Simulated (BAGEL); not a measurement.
# SiBrF3 (SMILES F[Si](F)(F)Br): B3LYP/6-31G(d) (density fitting with qzvpp-jkfit, spherical functions)

What is the energy change on altering one bond length of SiBrF3 at B3LYP/6-31G* (density fitting with qzvpp-jkfit, spherical functions)? 

Program for the calculation: BAGEL 1.2.2.

2 further runs of the same task are left out: 1 that didn't finish, 1 set aside as unsound or not needed.

## (1) The system as given

SiBrF3 has 5 atoms, charge 0, and is taken as a singlet. SMILES: `F[Si](F)(F)Br`. The shape is that of a PBE0-D4/def2-TZVP optimisation.

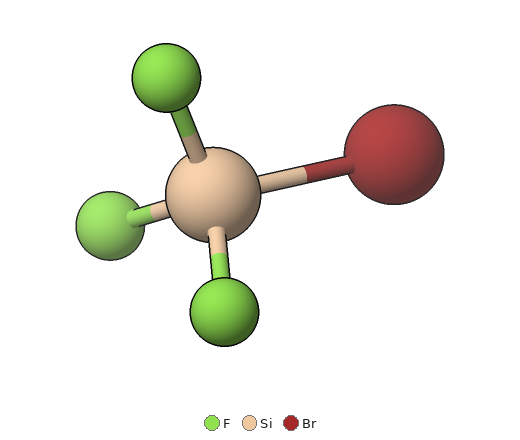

Viewed from a chosen angle; fluorine green, silicon light orange, bromine red.

## (2) A single-point energy at B3LYP/6-31G(d) (density fitting with qzvpp-jkfit, spherical functions)

File calc.json:

```json
{ "bagel": [

{
  "title": "molecule",
  "basis": "6-31gs.json",
  "df_basis": "qzvpp-jkfit",
  "angstrom": true,
  "geometry": [
    { "atom": "F", "xyz": [      -0.029000,       0.035600,       1.596600 ] },
    { "atom": "Si", "xyz": [       0.067100,      -0.086300,       0.036800 ] },
    { "atom": "F", "xyz": [      -0.416000,      -1.518900,      -0.376900 ] },
    { "atom": "F", "xyz": [       1.570800,       0.066500,      -0.378400 ] },
    { "atom": "Br", "xyz": [      -1.143000,       1.429400,      -0.919600 ] }
  ]
},

{
  "title": "ks",
  "xc_func": "b3lyp"
},

{
  "title": "print",
  "file": "orbitals.molden",
  "orbitals": true
}

]}
```

The basis set 6-31G* is read from a file made from the Basis Set Exchange's data (not shown).

Command:

```console
BAGEL_NUM_THREADS=1 BAGEL calc.json > calc.out
```

Output:

```text
* using 1 threads per process

  ===============================================================
  ===============================================================

  *** Geometry ***

  { "atom" : "F", "xyz" : [     -0.054802,      0.067274,      3.017137 ] },
  { "atom" : "Si", "xyz" : [      0.126801,     -0.163083,      0.069542 ] },
  { "atom" : "F", "xyz" : [     -0.786126,     -2.870305,     -0.712238 ] },
  { "atom" : "F", "xyz" : [      2.968382,      0.125667,     -0.715072 ] },
  { "atom" : "Br", "xyz" : [     -2.159957,      2.701175,     -1.737792 ] },

  Number of auxiliary basis functions:      625

  Since a DF basis is specified, we compute 2- and 3-index integrals:
    o Being stored without compression. Storage requirement is 0.042 GB

  Number of basis functions:       92
  Number of electrons      :       76

    * METHOD: MOLECULE                             0.47

  *** Kohn-Sham DFT ***

    * Removing 8985 points whose weight is below 1.00e-10
    * Grid points: 65545

  === Nuclear Repulsion ===
   460.2245395908

       - DIIS with orbital gradients will be used.

  === KS iteration (b3lyp / 6-31gs.json) ===
      0      -3015.52901967          0.13906646           0.44
      1      -2692.15677669          0.22737006           0.41
      2      -2853.94795821          0.11421244           0.41
      3      -2786.61455765          0.21702869           0.41
      4      -2982.64514664          0.17189381           0.42
      5      -2988.29315320          0.16766914           0.41
      6      -3064.49261276          0.18210253           0.41
      7      -2978.29246449          0.19423310           0.41
      8      -2840.16511076          0.16795457           0.41
      9      -3141.69151947          0.10868475           0.41
     10      -3148.06495404          0.12533405           0.41
     11      -3142.48325361          0.21043165           0.42
     12      -3147.70149297          0.15055062           0.42
     13      -3153.55450087          0.11133056           0.40
     14      -3071.50018239          0.16235180           0.41
     15      -3162.74004089          0.01943543           0.40
     16      -3162.53037867          0.02399950           0.41
     17      -3163.10783556          0.00309345           0.42
     18      -3163.11531368          0.00142043           0.42
     19      -3163.11716353          0.00027591           0.41
     20      -3163.11721111          0.00005525           0.42
     21      -3163.11721177          0.00002328           0.41
     22      -3163.11721205          0.00001033           0.41
     23      -3163.11721210          0.00000311           0.41
     24      -3163.11721211          0.00000067           0.42
     25      -3163.11721211          0.00000032           0.42
     26      -3163.11721211          0.00000011           0.42
     27      -3163.11721211          0.00000002           0.42
     28      -3163.11721211          0.00000001           0.42
    * SCF iteration converged.

    * Permanent dipole moment:
           (    0.106417,    -0.133256,     0.084314) a.u.

    * METHOD: KS                                  12.33

    * METHOD: PRINT                                0.02

  ===============================================================
```

It took 13 s on 1 thread of Arm Neoverse V1, shared host; peak memory 0.36 GiB.

## (3) The distorted shape at the same level

File calc.json:

```json
{ "bagel" : [

{
  "title" : "molecule",
  "basis" : "6-31gs.json",
  "df_basis" : "qzvpp-jkfit",
  "angstrom" : true,
  "geometry" : [
    { "atom" : "F", "xyz" : [   -0.254603,    0.012675,    1.658893 ] },
    { "atom" : "Si", "xyz" : [   -0.158503,   -0.109225,    0.099093 ] },
    { "atom" : "F", "xyz" : [   -0.641603,   -1.541825,   -0.314607 ] },
    { "atom" : "F", "xyz" : [    1.570800,    0.066500,   -0.378400 ] },
    { "atom" : "Br", "xyz" : [   -1.368603,    1.406475,   -0.857307 ] }
  ]
},
{
  "title" : "ks",
  "xc_func" : "b3lyp"
},
{
  "title" : "print",
  "file" : "orbitals.molden",
  "orbitals" : true
}

]}
```

The basis set 6-31G* is read from a file made from the Basis Set Exchange's data (not shown).

Command:

```console
BAGEL_NUM_THREADS=1 BAGEL calc.json > calc.out
```

Output:

```text
* using 1 threads per process

  ===============================================================
  ===============================================================

  *** Geometry ***

  { "atom" : "F", "xyz" : [     -0.481130,      0.023952,      3.134853 ] },
  { "atom" : "Si", "xyz" : [     -0.299527,     -0.206405,      0.187259 ] },
  { "atom" : "F", "xyz" : [     -1.212454,     -2.913627,     -0.594521 ] },
  { "atom" : "F", "xyz" : [      2.968382,      0.125667,     -0.715072 ] },
  { "atom" : "Br", "xyz" : [     -2.586285,      2.657853,     -1.620075 ] },

  Number of auxiliary basis functions:      625

  Since a DF basis is specified, we compute 2- and 3-index integrals:
    o Being stored without compression. Storage requirement is 0.042 GB

  Number of basis functions:       92
  Number of electrons      :       76

    * METHOD: MOLECULE                             0.48

  *** Kohn-Sham DFT ***

    * Removing 8719 points whose weight is below 1.00e-10
    * Grid points: 65811

  === Nuclear Repulsion ===
   449.2856384589

       - DIIS with orbital gradients will be used.

  === KS iteration (b3lyp / 6-31gs.json) ===
      0      -3012.79441018          0.15455145           0.44
      1      -2684.70569641          0.22679231           0.41
      2      -2857.75557484          0.10979944           0.42
      3      -2705.44737000          0.21520555           0.42
      4      -2980.49762036          0.17616142           0.42
      5      -2987.11996410          0.16700665           0.42
      6      -2987.47676551          0.16806693           0.42
      7      -2979.48111149          0.18354574           0.42
      8      -2839.03748744          0.16186321           0.42
      9      -3139.62055623          0.11681808           0.42
     10      -3127.52535294          0.19908377           0.42
     11      -3018.98988354          0.31427265           0.42
     12      -3014.79700260          0.22833951           0.42
     13      -3146.50229874          0.13064210           0.42
     14      -3063.20620932          0.17881742           0.41
     15      -3159.65610325          0.05815589           0.42
     16      -3162.42985017          0.03751630           0.42
     17      -3162.97777483          0.01058886           0.42
     18      -3163.08414552          0.00359876           0.42
     19      -3163.09201391          0.00211467           0.43
     20      -3163.09458222          0.00046337           0.42
     21      -3163.09470115          0.00007162           0.42
     22      -3163.09470427          0.00001044           0.42
     23      -3163.09470432          0.00000492           0.40
     24      -3163.09470434          0.00000161           0.40
     25      -3163.09470434          0.00000040           0.41
     26      -3163.09470434          0.00000011           0.41
     27      -3163.09470434          0.00000006           0.42
     28      -3163.09470434          0.00000002           0.42
     29      -3163.09470434          0.00000001           0.42
    * SCF iteration converged.

    * Permanent dipole moment:
           (    0.489225,    -0.156047,     0.027186) a.u.

    * METHOD: KS                                  12.88

    * METHOD: PRINT                                0.02

  ===============================================================
```

Wall time 14 s (1 thread of Arm Neoverse V1, shared host); peak memory 0.37 GiB.

## (4) Summary of results

At B3LYP/6-31G* (density fitting with qzvpp-jkfit, spherical functions):

| quantity | value |
| --- | --- |
| first shape: total energy | -3163.11721 Eh |
| first shape: dipole moment | 0.48 D |
| first shape: HOMO energy | -9.16 eV |
| first shape: LUMO energy | -0.23 eV |
| first shape: HOMO–LUMO gap | 8.93 eV |
| distorted shape: total energy | -3163.09470 Eh |
| distorted shape: dipole moment | 1.31 D |
| distorted shape: HOMO energy | -9.36 eV |
| distorted shape: LUMO energy | -1.06 eV |
| distorted shape: HOMO–LUMO gap | 8.30 eV |
| energy change with the Si2–F4 bond stretched from 1.567 to 1.803 Å | 0.612 eV |

**Reading.** With the Si2–F4 bond stretched from 1.567 to 1.803 Å the energy rises by 0.61 eV (59.1 kJ/mol). The first shape isn't relaxed at this level, so the change isn't measured from a minimum.
